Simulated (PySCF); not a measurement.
# C7H12O: NMR shielding calculation

System: C7H12O (3-methylcyclohexanone).
Method: GIAO PBE0/pcSseg-1 NMR shielding, non-relativistic, IEF-PCM tetrahydrofuran (PySCF 2.14.0).

The geometry comes from this level: GFN2-xTB. It belongs to a series of runs on one base structure; here: solvent tetrahydrofuran; PBE0/pcSseg-1. Figures and captions count atoms from 1; the log counts them from 0 in places.

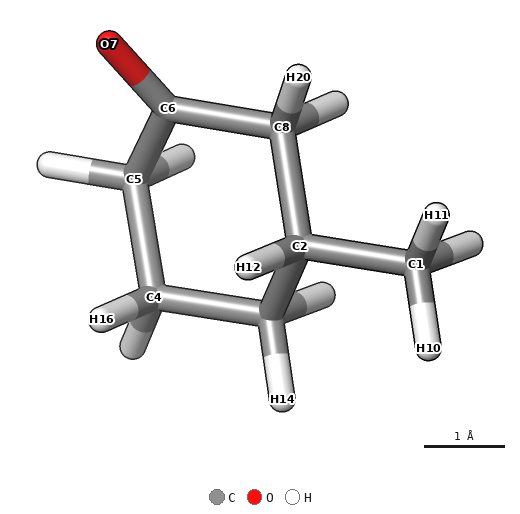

Figure 1. The input geometry (stick view, seen at a tilt; atoms are numbered from 1 in the order of the input). Bond lengths as drawn: C–C 1.51 to 1.53 Å, C–H 1.09 to 1.10 Å and C–O 1.20 Å.

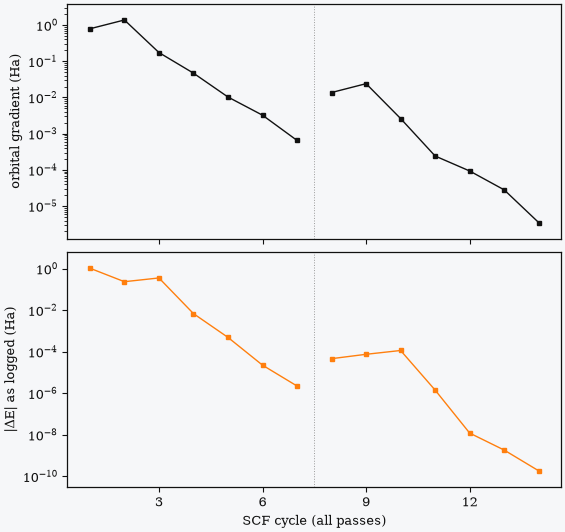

Figure 2. Convergence of the self-consistent field: orbital gradient and size of the energy change against the SCF cycle. The dotted line marks the change from a coarse to the final integration grid. The first 7 cycles use a coarse grid, the final grid takes over at cycle 8, and the field converges after 14 cycles in all.

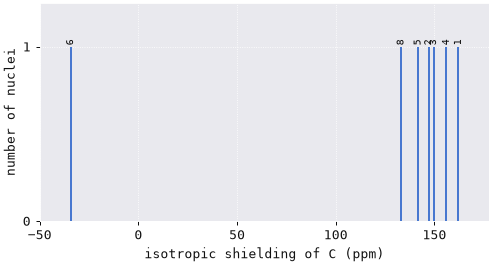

Figure 3. Isotropic shieldings of the carbon nuclei in this fixed geometry, labelled by atom number; shielding grows to the right, so chemical shift grows to the left. The least shielded is C6 (−34.4 ppm), the most shielded C1 (162.1 ppm).

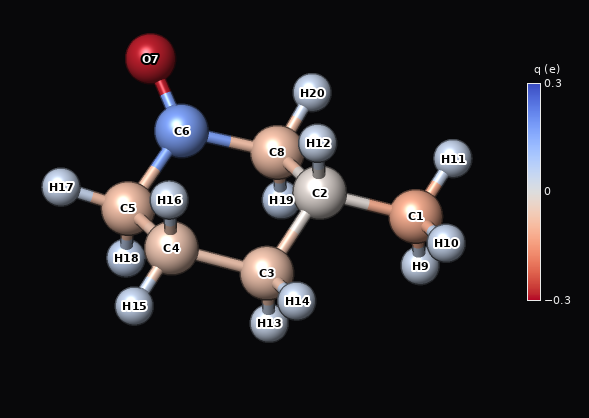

Figure 4. Hirshfeld charges, as the colour of each atom (ball-and-stick view, seen at a tilt; atoms are numbered from 1 in the order of the input). By element: C −0.12 to +0.17, O −0.28 and H +0.04 to +0.06 e.

These pictures come from the run below.

## Input file
```
{"job": {"kind": "nmr", "xc": "PBE0", "basis": "pcSseg-1", "solvent": "tetrahydrofuran", "pop": true}, "charge": 0, "multiplicity": 1}
C     -2.331335    -0.278369     0.311411
C     -0.940818     0.221626    -0.068795
C     -0.170491    -0.833160    -0.861596
C      1.209025    -0.314133    -1.250523
C      2.015266     0.064558    -0.005870
C      1.246588     1.062973     0.828033
O      1.698003     2.127450     1.166817
C     -0.146703     0.605358     1.187163
H     -2.258688    -1.170706     0.929951
H     -2.902226    -0.524661    -0.581015
H     -2.874989     0.482729     0.866141
H     -1.049945     1.116524    -0.691770
H     -0.067268    -1.738163    -0.257345
H     -0.731392    -1.094783    -1.761162
H      1.750880    -1.073641    -1.817362
H      1.101360     0.565753    -1.889264
H      2.981443     0.488494    -0.282746
H      2.187914    -0.827579     0.601226
H     -0.064212    -0.268530     1.838514
H     -0.657559     1.398938     1.735156
```

The first line tells a small driver script what to run in PySCF; the rest is the geometry in Å.

Launch command:
```bash
OMP_NUM_THREADS=1 python <driver script> task.json out
```

## Log
```
coarse grid: 16128 points
cycle   1  E = -348.5694476265  dE =  1.048e+00  |g| = 7.901e-01  |ddm| = 3.892e+00
cycle   2  E = -348.3344122966  dE =  2.350e-01  |g| = 1.383e+00  |ddm| = 1.873e+00
cycle   3  E = -348.6904520191  dE = -3.560e-01  |g| = 1.744e-01  |ddm| = 1.352e+00
cycle   4  E = -348.6972739122  dE = -6.822e-03  |g| = 4.700e-02  |ddm| = 1.721e-01
cycle   5  E = -348.6977618519  dE = -4.879e-04  |g| = 1.030e-02  |ddm| = 4.754e-02
cycle   6  E = -348.6977843375  dE = -2.249e-05  |g| = 3.245e-03  |ddm| = 1.018e-02
cycle   7  E = -348.6977865629  dE = -2.225e-06  |g| = 6.523e-04  |ddm| = 2.980e-03
final grid: 154128 points
cycle   8  E = -348.7592771022  dE = -4.621e-05  |g| = 1.373e-02  |ddm| = 3.957e-02
cycle   9  E = -348.7592020799  dE =  7.502e-05  |g| = 2.409e-02  |ddm| = 2.853e-02
cycle  10  E = -348.7593165200  dE = -1.144e-04  |g| = 2.622e-03  |ddm| = 1.888e-02
cycle  11  E = -348.7593179329  dE = -1.413e-06  |g| = 2.419e-04  |ddm| = 1.983e-03
cycle  12  E = -348.7593179449  dE = -1.204e-08  |g| = 9.338e-05  |ddm| = 3.358e-04
cycle  13  E = -348.7593179467  dE = -1.831e-09  |g| = 2.810e-05  |ddm| = 8.927e-05
cycle  14  E = -348.7593179469  dE = -1.831e-10  |g| = 3.507e-06  |ddm| = 2.411e-05
converged SCF energy = -348.7593179469

GIAO shielding tensors (ppm)
atom      isotropic    diamagn.    paramagn.     s11        s22        s33       span
  0 C      162.093     245.853     -83.760    145.748    152.227    188.303     42.555
  1 C      146.977     247.390    -100.413    138.030    142.398    160.503     22.473
  2 C      149.524     248.750     -99.227    139.152    148.957    160.462     21.310
  3 C      156.028     247.473     -91.445    143.482    153.986    170.617     27.135
  4 C      141.647     251.495    -109.847    127.494    133.236    164.212     36.718
  5 C      -34.400     248.320    -282.720   -108.063   -100.519    105.383    213.447
  6 O     -292.357     398.440    -690.798   -824.717   -363.029    310.674   1135.391
  7 C      133.020     252.239    -119.220    113.149    128.688    157.222     44.072
  8 H       30.803      29.831       0.972     27.259     29.091     36.058      8.800
  9 H       30.389      29.178       1.212     25.977     27.984     37.207     11.230
 10 H       30.563      29.121       1.442     25.953     28.158     37.577     11.624
 11 H       30.000      32.958      -2.958     26.900     28.762     34.338      7.437
 12 H       30.392      32.264      -1.872     26.625     30.012     34.540      7.915
 13 H       29.871      31.632      -1.761     25.171     29.141     35.303     10.132
 14 H       29.507      29.431       0.076     24.263     27.681     36.577     12.314
 15 H       30.004      30.870      -0.866     25.899     28.468     35.645      9.746
 16 H       29.501      29.484       0.017     25.625     27.940     34.938      9.313
 17 H       29.257      29.997      -0.740     26.265     27.733     33.774      7.508
 18 H       29.536      31.625      -2.089     27.018     28.664     32.926      5.908
 19 H       29.544      31.939      -2.395     25.566     28.946     34.121      8.555
```

## Results in brief

| quantity | value |
| --- | --- |
| outcome | converged |
| total energy | −348.759318 hartree |
| HOMO | −7.06 eV |
| LUMO | −0.35 eV |
| dipole moment | 4.04 D |
| isotropic shielding, C | −34.4 to 162.1 ppm |
| isotropic shielding, O | −292.4 ppm |
| isotropic shielding, H | 29.3 to 30.8 ppm |
| hardware | 1 CPU thread, shared host |
| wall time | 53 s |
| peak memory | 1.1 GiB |

Settings noted for this run: solvent tetrahydrofuran; PBE0/pcSseg-1.

Hardware: one thread of Arm Neoverse N1. The machine was shared with other jobs.
